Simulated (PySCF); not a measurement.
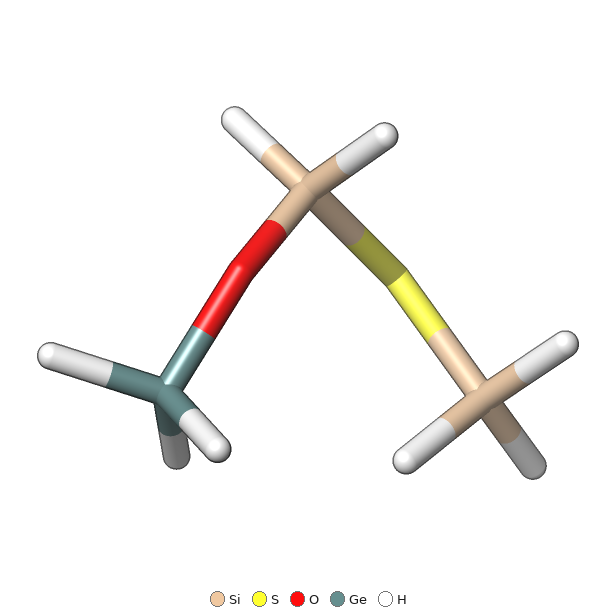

The geometry was computed by an optimisation with GFN2-xTB. No frequency run is at hand to confirm it as a minimum. Level of theory: ωB97X-D/def2-SVPD, gas phase (PySCF 2.14.0). Excitations: vertical, linear response.

What does the calculation give?

The species is GeH8OSSi2 (`[SiH3]S[SiH2][O][GeH3]`).
- dipole moment: 1.81 D
- HOMO energy (Kohn–Sham orbital): −9.17 eV
- LUMO energy (Kohn–Sham orbital): 1.44 eV
- HOMO–LUMO gap: 10.61 eV
- mean static polarisability: 103.0 bohr³
- lowest vertical singlet excitation: 6.30 eV
- its oscillator strength: 0.020
- brightest of the 8 lowest singlets: 7.50 eV
- its oscillator strength: 0.07

The geometry is semi-empirical. Around Ge, Si such bond lengths and angles can be off by a tenth of an ångström or more and by several degrees, and values that hang on the shape move with them.

Time and hardware: the TDDFT wB97X-D/def2-SVPD run behind this (13 atoms in its input) needed 1.8 min (wall time) on one thread of Intel Xeon at 2.5 GHz, with a peak memory of 0.86 GiB. The host was shared with other jobs, which can slow a run.
